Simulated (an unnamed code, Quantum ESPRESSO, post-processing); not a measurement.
# Thickness dependence of 1T-NiSe2, part 3 of 8

Wanted: polarisability and band edges of 1T-NiSe2, layer by layer.

Quantum ESPRESSO 7.5; plane-wave DFT, PBEsol, GBRV ultrasoft pseudopotentials; geometry by the unnamed code with PAW datasets.

So far. Step 3 (Ground state, 1 layer: no field): The run needed 22 iterations to bring the estimated error under 1e-09 Ry; the largest force on any atom, held or free, is 0.41 eV/Å. Step 6 (Electrostatic potential, 1 layer): The slope in the vacuum is 0.100 eV/Å for an applied 0.10 V/Å, as it should be.

### 7. Band structure, 1 layer: no field

The density is frozen and the levels are solved along a path.

File n1.f0.bands.in:

```
&control
  prefix = 'n1.f0.bands'
  outdir = './out'
  pseudo_dir = './pseudo'
  calculation = 'bands'
  tefield = .true.
  dipfield = .true.
/
&system
  ibrav = 0
  nat = 3
  ntyp = 2
  ecutwfc = 40
  ecutrho = 200
  occupations = 'smearing'
  smearing = 'fd'
  degauss = 0.004
  edir = 3
  emaxpos = 0.97
  eopreg = 0.04
  eamp = 0.0
  nbnd = 19
/
&electrons
  conv_thr = 1e-07
  mixing_beta = 0.4
  electron_maxstep = 120
  mixing_mode = 'local-TF'
/
ATOMIC_SPECIES
  Se  78.9710  se_pbesol_v1.uspp.F.UPF
  Ni  58.6934  ni_pbesol_v1.4.uspp.F.UPF
CELL_PARAMETERS angstrom
  3.53627978094066 -0.00000000000000 -0.00000000000000
  -1.76813989047033 3.06250812518388 -0.00000000000000
  -0.00000000000000 -0.00000000000000 19.24148403220000
ATOMIC_POSITIONS crystal
  Se  0.666666666667 0.333333333333 0.435450465745
  Ni  0.000000000000 0.000000000000 0.500000007621
  Se  0.333333333333 0.666666666667 0.564549526633
K_POINTS crystal_b
4
  0.0000000000 0.0000000000 0.0000000000 12
  0.5000000000 0.0000000000 0.0000000000 12
  0.3333333333 0.3333333333 0.0000000000 12
  0.0000000000 0.0000000000 0.0000000000 1
```

Started as:

```bash
cp -r out/n1.f0.save out/n1.f0.bands.save
cp out/n1.f0.xml out/n1.f0.bands.xml
OMP_NUM_THREADS=1 mpirun -n 4 pw.x -nk 4 -in n1.f0.bands.in > n1.f0.bands.out
```

Log:

```text
[banner, memory and clock lines left out]
Program PWSCF v.7.5 starts

          URL

     Presently no symmetry can be used with electric field

     Atomic positions and unit cell read from directory:
     ./out/n1.f0.bands.save/

     G-vector sticks info

     bravais-lattice index     =            0
     lattice parameter (alat)  =       6.6826  a.u.
     unit-cell volume          =    1406.2387 (a.u.)^3
     number of atoms/cell      =            3
     number of atomic types    =            2
     number of electrons       =        30.00
     number of Kohn-Sham states=           19
     kinetic-energy cutoff     =      40.0000  Ry
     charge density cutoff     =     200.0000  Ry
     Exchange-correlation= SLA  PW   PSX  PSC
                           (   1   4  10   8   0   0   0)

     celldm(1)=   6.682600  celldm(2)=   0.000000  celldm(3)=   0.000000
     celldm(4)=   0.000000  celldm(5)=   0.000000  celldm(6)=   0.000000

     crystal axes: (cart. coord. in units of alat)
               a(1) = (   1.000000  -0.000000  -0.000000 )
               a(2) = (  -0.500000   0.866025  -0.000000 )
               a(3) = (  -0.000000  -0.000000   5.441166 )

     reciprocal axes: (cart. coord. in units 2 pi/alat)
               b(1) = (  1.000000  0.577350  0.000000 )
               b(2) = (  0.000000  1.154701  0.000000 )
               b(3) = (  0.000000  0.000000  0.183784 )

     PseudoPot. # 1 for Se read from file:
     ./pseudo/se_pbesol_v1.uspp.F.UPF
     Pseudo is Ultrasoft + core correction, Zval =  6.0
     Generated by new atomic code, or converted to UPF format
     Using radial grid of  877 points,  6 beta functions with:
                l(1) =   0
                l(2) =   0
                l(3) =   1
                l(4) =   1
                l(5) =   2
                l(6) =   2
     Q(r) pseudized with  8 coefficients,  rinner =    1.300   1.300   1.300
                                                       1.300   1.300

     PseudoPot. # 2 for Ni read from file:
     ./pseudo/ni_pbesol_v1.4.uspp.F.UPF
     Pseudo is Ultrasoft + core correction, Zval = 18.0
     Generated by new atomic code, or converted to UPF format
     Using radial grid of  865 points,  6 beta functions with:
                l(1) =   0
                l(2) =   0
                l(3) =   1
                l(4) =   1
                l(5) =   2
                l(6) =   2
     Q(r) pseudized with 10 coefficients,  rinner =    0.980   0.980   0.980
                                                       0.980   0.980

     atomic species   valence    mass     pseudopotential
     Se                6.00    78.97100     Se( 1.00)
     Ni               18.00    58.69340     Ni( 1.00)

     No symmetry found

   Cartesian axes

     site n.     atom                  positions (alat units)
         1        Se     tau(   1) = (   0.5000000   0.2886751   2.3693581  )
         2        Ni     tau(   2) = (   0.0000000   0.0000000   2.7205829  )
         3        Se     tau(   3) = (  -0.0000000   0.5773503   3.0718075  )

     number of k points=    37  Fermi-Dirac smearing, width (Ry)=  0.0040
                       cart. coord. in units 2pi/alat
        k(    1) = (   0.0000000   0.0000000   0.0000000), wk =   0.0540541
        k(    2) = (   0.0416667   0.0240563   0.0000000), wk =   0.0540541
        k(    3) = (   0.0833333   0.0481125   0.0000000), wk =   0.0540541
        k(    4) = (   0.1250000   0.0721688   0.0000000), wk =   0.0540541
        k(    5) = (   0.1666667   0.0962250   0.0000000), wk =   0.0540541
        k(    6) = (   0.2083333   0.1202813   0.0000000), wk =   0.0540541
        k(    7) = (   0.2500000   0.1443376   0.0000000), wk =   0.0540541
        k(    8) = (   0.2916667   0.1683938   0.0000000), wk =   0.0540541
        k(    9) = (   0.3333333   0.1924501   0.0000000), wk =   0.0540541
        k(   10) = (   0.3750000   0.2165064   0.0000000), wk =   0.0540541
        k(   11) = (   0.4166667   0.2405626   0.0000000), wk =   0.0540541
        k(   12) = (   0.4583333   0.2646189   0.0000000), wk =   0.0540541
        k(   13) = (   0.5000000   0.2886751   0.0000000), wk =   0.0540541
        k(   14) = (   0.4861111   0.3127314   0.0000000), wk =   0.0540541
        k(   15) = (   0.4722222   0.3367877   0.0000000), wk =   0.0540541
        k(   16) = (   0.4583333   0.3608439   0.0000000), wk =   0.0540541
        k(   17) = (   0.4444444   0.3849002   0.0000000), wk =   0.0540541
        k(   18) = (   0.4305556   0.4089564   0.0000000), wk =   0.0540541
        k(   19) = (   0.4166667   0.4330127   0.0000000), wk =   0.0540541
        k(   20) = (   0.4027778   0.4570690   0.0000000), wk =   0.0540541
        k(   21) = (   0.3888889   0.4811252   0.0000000), wk =   0.0540541
        k(   22) = (   0.3750000   0.5051815   0.0000000), wk =   0.0540541
        k(   23) = (   0.3611111   0.5292377   0.0000000), wk =   0.0540541
        k(   24) = (   0.3472222   0.5532940   0.0000000), wk =   0.0540541
        k(   25) = (   0.3333333   0.5773503   0.0000000), wk =   0.0540541
        k(   26) = (   0.3055556   0.5292377   0.0000000), wk =   0.0540541
        k(   27) = (   0.2777778   0.4811252   0.0000000), wk =   0.0540541
        k(   28) = (   0.2500000   0.4330127   0.0000000), wk =   0.0540541
        k(   29) = (   0.2222222   0.3849002   0.0000000), wk =   0.0540541
        k(   30) = (   0.1944444   0.3367877   0.0000000), wk =   0.0540541
        k(   31) = (   0.1666667   0.2886751   0.0000000), wk =   0.0540541
        k(   32) = (   0.1388889   0.2405626   0.0000000), wk =   0.0540541
        k(   33) = (   0.1111111   0.1924501   0.0000000), wk =   0.0540541
        k(   34) = (   0.0833333   0.1443376   0.0000000), wk =   0.0540541
        k(   35) = (   0.0555556   0.0962250   0.0000000), wk =   0.0540541
        k(   36) = (   0.0277778   0.0481125   0.0000000), wk =   0.0540541
        k(   37) = (   0.0000000   0.0000000   0.0000000), wk =   0.0540541

     Dense  grid:    67003 G-vectors     FFT dimensions: (  32,  32, 180)

     Smooth grid:    48273 G-vectors     FFT dimensions: (  27,  27, 150)

     Check: negative core charge=   -0.000003

     The potential is recalculated from file :
     ./out/n1.f0.bands.save/charge-density

     negative rho (up, down):  1.164E-03 0.000E+00

     Adding external electric field

     Computed dipole along edir(3) :
        Dipole                0.0000 Ry au,          0.0000 Debye
        Dipole field          0.0000 Ry au,

        Potential amp.       -0.0000 Ry
        Total length         34.9067 bohr

     Starting wfcs are   21 randomized atomic wfcs

     Band Structure Calculation
[...]
k = 0.1667 0.0962 0.0000 (  6019 PWs)   bands (ev):

  -105.0018 -65.5520 -65.5516 -65.5100 -15.8386 -14.0756  -6.0797  -5.7593
    -5.2926  -4.1991  -3.9001  -3.2578  -2.2885  -1.7481  -1.7456  -0.9124
     0.1564   3.4369   3.7316

          k = 0.2083 0.1203 0.0000 (  6016 PWs)   bands (ev):

  -105.0017 -65.5522 -65.5516 -65.5099 -15.6745 -14.0218  -5.9870  -5.8983
    -5.2444  -4.5384  -3.9547  -3.3666  -2.4931  -1.9680  -1.7458  -1.1378
     0.1305   3.6592   3.9171

          k = 0.2500 0.1443 0.0000 (  5990 PWs)   bands (ev):

  -105.0017 -65.5525 -65.5517 -65.5098 -15.4832 -13.9684  -6.1467  -5.8401
    -5.1934  -4.8708  -3.9986  -3.4363  -2.6901  -2.2106  -1.9914  -1.0607
     0.1115   3.7893   4.1316

          k = 0.2917 0.1684 0.0000 (  5984 PWs)   bands (ev):

  -105.0017 -65.5528 -65.5517 -65.5098 -15.2710 -13.9230  -6.4009  -5.8335
    -5.1451  -5.0375  -4.0214  -3.4815  -2.9175  -2.4616  -2.2663  -0.8849
     0.0982   3.6421   4.3888

          k = 0.3333 0.1925 0.0000 (  6004 PWs)   bands (ev):

  -105.0017 -65.5531 -65.5518 -65.5098 -15.0466 -13.8941  -6.7124  -5.9154
    -5.1052  -5.0004  -4.0133  -3.5136  -3.1598  -2.7114  -2.4930  -0.7099
     0.0889   3.4269   4.5579

          k = 0.3750 0.2165 0.0000 (  6012 PWs)   bands (ev):

  -105.0017 -65.5534 -65.5519 -65.5097 -14.8215 -13.8902  -7.0304  -5.9978
    -5.0770  -4.8880  -3.9674  -3.5387  -3.3520  -2.9522  -2.6941  -0.5649
     0.0829   3.2479   4.7027

          k = 0.4167 0.2406 0.0000 (  6008 PWs)   bands (ev):

  -105.0017 -65.5536 -65.5519 -65.5097 -14.6113 -13.9164  -7.2962  -6.0503
    -5.0605  -4.7973  -3.8829  -3.5449  -3.4453  -3.1771  -2.8939  -0.4610
     0.0790   3.1237   4.7870

          k = 0.4583 0.2646 0.0000 (  6020 PWs)   bands (ev):

  -105.0017 -65.5537 -65.5519 -65.5097 -14.4413 -13.9667  -7.4703  -6.0764
    -5.0529  -4.7598  -3.7675  -3.5206  -3.4299  -3.3767  -3.0972  -0.4003
     0.0770   3.0534   4.7925

          k = 0.5000 0.2887 0.0000 (  6038 PWs)   bands (ev):

  -105.0017 -65.5538 -65.5520 -65.5097 -14.3663 -14.0000  -7.5307  -6.0839
    -5.0508  -4.7537  -3.6770  -3.5173  -3.4953  -3.2968  -3.2825  -0.3806
     0.0762   3.0309   4.7819

          k = 0.4861 0.3127 0.0000 (  6026 PWs)   bands (ev):

  -105.0017 -65.5538 -65.5520 -65.5097 -14.3632 -13.9984  -7.5234  -6.0849
    -5.0465  -4.7587  -3.7724  -3.5096  -3.4955  -3.2672  -3.2496  -0.3795
     0.0399   3.0709   4.8399

          k = 0.4722 0.3368 0.0000 (  6018 PWs)   bands (ev):

  -105.0017 -65.5538 -65.5520 -65.5097 -14.3539 -13.9938  -7.5017  -6.0878
    -5.0337  -4.7772  -3.9505  -3.5449  -3.4843  -3.2301  -3.1557  -0.3774
    -0.0616   3.1876   5.0038

          k = 0.4583 0.3608 0.0000 (  6022 PWs)   bands (ev):

  -105.0017 -65.5538 -65.5520 -65.5097 -14.3386 -13.9866  -7.4658  -6.0929
    -5.0118  -4.8224  -4.1380  -3.5906  -3.4855  -3.1841  -3.0657  -0.3778
    -0.2087   3.3716   5.2454

          k = 0.4444 0.3849 0.0000 (  6008 PWs)   bands (ev):

  -105.0017 -65.5537 -65.5521 -65.5096 -14.3176 -13.9776  -7.4161  -6.1003
    -4.9803  -4.9185  -4.2918  -3.6426  -3.4919  -3.1372  -2.9930  -0.3840
    -0.3772   3.6072   5.5171

          k = 0.4306 0.4090 0.0000 (  6012 PWs)   bands (ev):

  -105.0017 -65.5536 -65.5522 -65.5097 -14.2913 -13.9678  -7.3533  -6.1103
    -5.0824  -4.9390  -4.3837  -3.7009  -3.5019  -3.0942  -2.9389  -0.5445
    -0.3994   3.8723   5.7558

          k = 0.4167 0.4330 0.0000 (  6028 PWs)   bands (ev):

  -105.0017 -65.5536 -65.5523 -65.5097 -14.2603 -13.9587  -7.2784  -6.1229
    -5.2954  -4.8872  -4.4231  -3.7673  -3.5140  -3.0587  -2.9015  -0.6918
    -0.4258   4.1390   5.9366

          k = 0.4028 0.4571 0.0000 (  6016 PWs)   bands (ev):

  -105.0017 -65.5535 -65.5524 -65.5097 -14.2252 -13.9517  -7.1928  -6.1380
    -5.5257  -4.8248  -4.4334  -3.8435  -3.5276  -3.0317  -2.8785  -0.8048
    -0.4637   4.3765   6.0865

          k = 0.3889 0.4811 0.0000 (  6020 PWs)   bands (ev):

  -105.0017 -65.5534 -65.5526 -65.5097 -14.1868 -13.9490  -7.0991  -6.1556
    -5.7508  -4.7521  -4.4302  -3.9313  -3.5419  -3.0125  -2.8683  -0.8762
    -0.5130   4.5583   6.1569

          k = 0.3750 0.5052 0.0000 (  6010 PWs)   bands (ev):

  -105.0017 -65.5533 -65.5527 -65.5097 -14.1461 -13.9524  -7.0018  -6.1754
    -5.9542  -4.6695  -4.4212  -4.0301  -3.5558  -2.9974  -2.8692  -0.9045
    -0.5723   4.6721   6.1473

          k = 0.3611 0.5292 0.0000 (  6003 PWs)   bands (ev):

  -105.0017 -65.5532 -65.5528 -65.5097 -14.1040 -13.9641  -6.9101  -6.1971
    -6.1195  -4.5783  -4.4119  -4.1367  -3.5679  -2.9818  -2.8807  -0.8938
    -0.6396   4.7263   6.1975

          k = 0.3472 0.5533 0.0000 (  6019 PWs)   bands (ev):

  -105.0017 -65.5531 -65.5530 -65.5097 -14.0616 -13.9861  -6.8415  -6.2244
    -6.2204  -4.4815  -4.4064  -4.2441  -3.5767  -2.9613  -2.9019  -0.8516
    -0.7121   4.7428   6.2994

          k = 0.3333 0.5774 0.0000 (  6009 PWs)   bands (ev):

  -105.0017 -65.5530 -65.5530 -65.5097 -14.0202 -14.0201  -6.8175  -6.2445
    -6.2445  -4.4077  -4.4077  -4.3184  -3.5801  -2.9320  -2.9320  -0.7863
    -0.7863   4.7444   6.4388

          k = 0.3056 0.5292 0.0000 (  6005 PWs)   bands (ev):

  -105.0017 -65.5532 -65.5528 -65.5096 -14.1295 -13.9447  -6.8538  -6.2926
    -6.0771  -4.5530  -4.4433  -4.1263  -3.5636  -3.0143  -2.8397  -0.9256
    -0.6200   4.7569   5.9828

          k = 0.2778 0.4811 0.0000 (  6013 PWs)   bands (ev):

  -105.0017 -65.5534 -65.5526 -65.5096 -14.2955 -13.8868  -6.8325  -6.3318
    -5.8142  -4.6680  -4.5329  -3.8816  -3.5127  -3.1080  -2.6973  -1.0305
    -0.4564   4.8064   5.4881

          k = 0.2500 0.4330 0.0000 (  6001 PWs)   bands (ev):

  -105.0017 -65.5533 -65.5524 -65.5097 -14.5109 -13.8537  -6.6883  -6.3473
    -5.5575  -4.7024  -4.6744  -3.6292  -3.4479  -3.1657  -2.5067  -1.0804
    -0.3463   4.8655   5.0856

          k = 0.2222 0.3849 0.0000 (  6003 PWs)   bands (ev):

  -105.0017 -65.5532 -65.5522 -65.5097 -14.7603 -13.8492  -6.4320  -6.3251
    -5.3530  -4.8483  -4.6600  -3.4323  -3.3696  -3.1058  -2.2802  -1.0622
    -0.3241   4.7868   4.8606

          k = 0.1944 0.3368 0.0000 (  5999 PWs)   bands (ev):

  -105.0017 -65.5530 -65.5520 -65.5098 -15.0246 -13.8723  -6.2575  -6.1160
    -5.2291  -4.9979  -4.5560  -3.4487  -3.0942  -2.9448  -2.0421  -0.9657
    -0.3954   4.5514   4.6679

          k = 0.1667 0.2887 0.0000 (  6009 PWs)   bands (ev):

  -105.0017 -65.5527 -65.5519 -65.5098 -15.2857 -13.9178  -6.1465  -5.8771
    -5.2313  -4.9487  -4.4107  -3.4479  -2.7910  -2.7548  -1.8288  -0.7874
    -0.5266   4.3006   4.3227

          k = 0.1389 0.2406 0.0000 (  5997 PWs)   bands (ev):

  -105.0017 -65.5524 -65.5517 -65.5099 -15.5283 -13.9775  -6.0016  -5.8741
    -5.2557  -4.6508  -4.2471  -3.4146  -2.5656  -2.4538  -1.6939  -0.6418
    -0.5419   3.9264   4.0814

          k = 0.1111 0.1925 0.0000 (  5993 PWs)   bands (ev):

  -105.0017 -65.5520 -65.5516 -65.5099 -15.7405 -14.0420  -6.0013  -5.8375
    -5.2841  -4.2653  -4.0875  -3.3323  -2.3659  -2.1019  -1.6914  -0.6392
    -0.2689   3.6002   3.8472

          k = 0.0833 0.1443 0.0000 (  6027 PWs)   bands (ev):

  -105.0018 -65.5519 -65.5515 -65.5100 -15.9135 -14.1023  -6.1407  -5.6728
    -5.3222  -3.9746  -3.9500  -3.1868  -2.1085  -1.9020  -1.6822  -0.4760
    -0.0209   3.3320   3.6440

          k = 0.0556 0.0962 0.0000 (  6029 PWs)   bands (ev):

  -105.0018 -65.5516 -65.5515 -65.5100 -16.0411 -14.1509  -6.2531  -5.5283
    -5.3578  -3.8448  -3.8303  -3.0338  -2.0268  -1.7680  -1.4685  -0.1873
     0.1557   3.1235   3.4862

          k = 0.0278 0.0481 0.0000 (  6019 PWs)   bands (ev):

  -105.0018 -65.5515 -65.5514 -65.5100 -16.1192 -14.1823  -6.3243  -5.4276
    -5.3824  -3.7791  -3.7724  -2.9415  -2.1466  -1.4374  -1.3353   0.1199
     0.2411   2.9814   3.3801

          k = 0.0000 0.0000 0.0000 (  6025 PWs)   bands (ev):

  -105.0018 -65.5514 -65.5514 -65.5100 -16.1455 -14.1931  -6.3486  -5.3912
    -5.3912  -3.7570  -3.7570  -2.9129  -2.1918  -1.2942  -1.2942   0.2596
     0.2596   2.9282   3.3386

     XML data file, pseudopotentials, collected wavefunctions

```

Read from the output:

```
dipole along the normal              : 0 e·Å
valence top, on the run's zero       : -1.294 eV
conduction bottom, on the run's zero : -1.138 eV
gap by band count                    : 0.1564 eV
```

Band numbers count within the set of bands kept for display. The electronic bands at the labelled points (eV, zero at the highest filled level of the SCF mesh; v1 is the highest filled band, c1 the lowest empty one):

| point | v4 | v3 | v2 | v1 | c1 | c2 | c3 | c4 |
| --- | --- | --- | --- | --- | --- | --- | --- | --- |
| Γ | -1.62 | -0.90 | 0.00 | 0.00 | 1.55 | 1.55 | 4.22 | 4.63 |
| M | -2.22 | -2.20 | -2.00 | -1.99 | 0.91 | 1.37 | 4.33 | 6.08 |
| K | -3.02 | -2.29 | -1.64 | -1.64 | 0.51 | 0.51 | 6.04 | 7.73 |
| Γ | -1.62 | -0.90 | 0.00 | 0.00 | 1.55 | 1.55 | 4.22 | 4.63 |

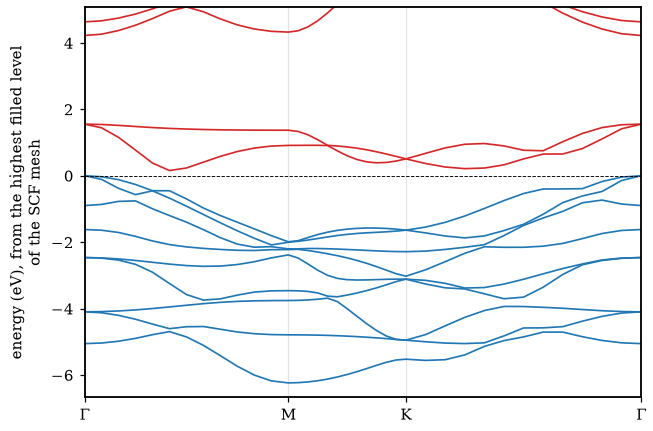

Electronic bands along the path; lines of filled and empty bands in two colours.

An edge by band count lies at the Fermi level or within reach of the smearing, so that band is partly filled.

Along this path the valence top lies at Γ and the conduction bottom between Γ and M.

### 8. Polarisability from the dipole between 0 and 0.1 V/A, 1 layer

Numbers from this step:

```
change of slope in the vacuum : 0.09999 eV/Å
polarisability a cell         : 4.228 Å³
sheet polarisability 4πα/A    : 4.906 Å
```

Change of the potential energy, second field less first against z:

| z (Å) | change of the potential energy, second field less first (eV) |
| --- | --- |
| 0 | -0.358 |
| 1 | -0.616 |
| 2 | -0.516 |
| 3 | -0.416 |
| 4 | -0.316 |
| 5 | -0.217 |
| 6 | -0.120 |
| 7 | -0.0387 |
| 8 | -0.00484 |
| 9 | 3.8e-4 |
| 10 | -3.5e-4 |
| 11 | 0.00201 |
| 12 | 0.0254 |
| 13 | 0.0987 |
| 14 | 0.194 |
| 15 | 0.294 |
| 16 | 0.393 |
| 17 | 0.493 |
| 18 | 0.593 |
| 19 | 0.0679 |

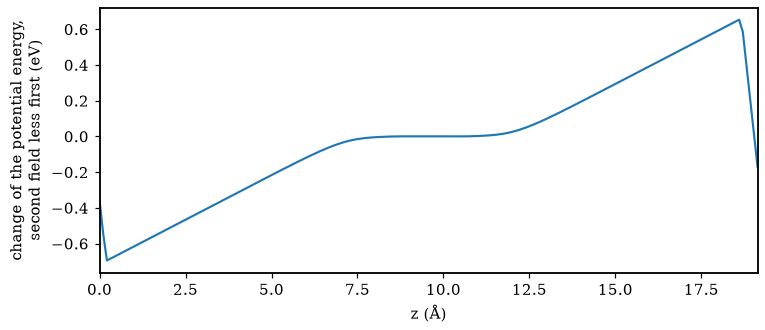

Change of the potential energy, second field less first against z.

[end of part 3 of 8]

[Logs are printed without paths, hosts, clocks, repeated set-up lines and the standing remarks that a program may print on its own settings, such as how far it seeks lower states.]

[Hosts, paths, dates, database ids (printed as entryN), source tags and the programs' standing remarks are cut or masked in the printed files.]

[Maps of the electrostatic potential energy from the unnamed code leave out the sawtooth potential of an applied field or a dipole correction, so their vacuum need not be flat; planar profiles and work functions include it.]
